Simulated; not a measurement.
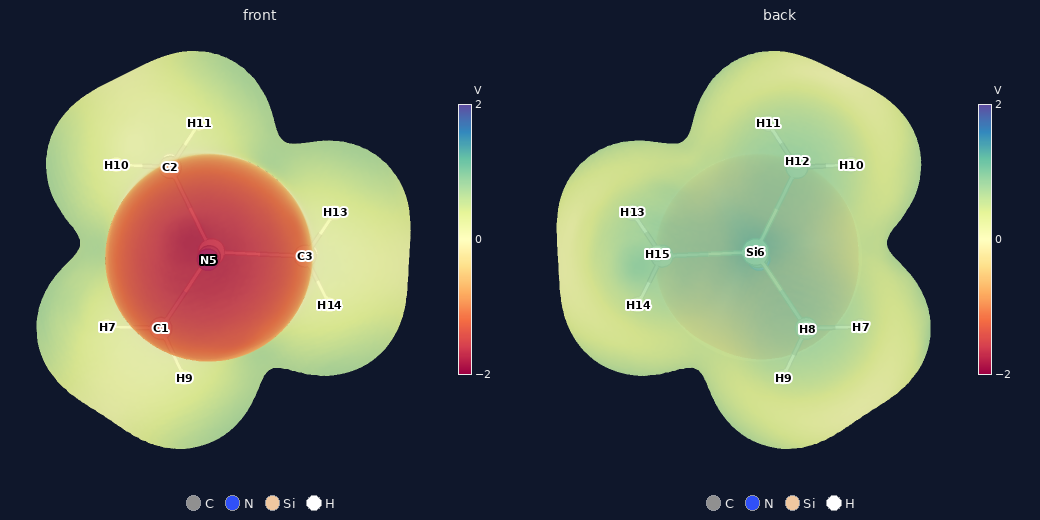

Figure 1: C$_{4}$H$_{9}$NSi. The electrostatic potential painted on the density surface at 0.001 e/bohr³, seen from the front and from behind; red is negative and blue positive.

Geometry: PBE0-D3(BJ)/def2-SVP.

Method: isolated molecule in a Gaussian basis; Kohn-Sham density functional theory, functional PBE0.

```xyz
15

C    -1.3756    0.9017   -0.2052
C    -0.5804   -0.3245   -2.9441
C    -1.6743   -2.1510   -0.6847
C     1.0389   -0.8718   -0.4694
N     2.1193   -1.0387   -0.0807
Si   -0.7088   -0.6020   -1.0978
H    -0.7603    1.7900   -0.4136
H    -2.4059    1.1137   -0.5327
H    -1.3884    0.7414    0.8835
H     0.0406    0.5559   -3.1690
H    -0.1327   -1.1964   -3.4445
H    -1.5804   -0.1578   -3.3751
H    -1.2320   -3.0336   -1.1711
H    -1.6889   -2.3295    0.4012
H    -2.7158   -2.0547   -1.0305
```

Question: Where is the surface potential most negative and most positive?

Answer: The most negative region (about −1.7 V) lies over N5, the most positive (about +1.0 V) over Si6. N5 is a likely acceptor of a hydrogen bond.

Question: How polar is the molecule by this calculation?

Answer: Its dipole moment is 4.41 D.

Timing: the run behind this (15 atoms in its input) needed 7.8 s (wall time) on 2 threads of Intel Xeon Platinum 8259CL (Skylake/Cascade Lake). Command: `dft run input.yaml --threads 2 --pin off --max-ram 5220MiB --events-out events.jsonl --progress --plain --runs-dir runs`. The host was shared, so the time is rough. The program was a development build.
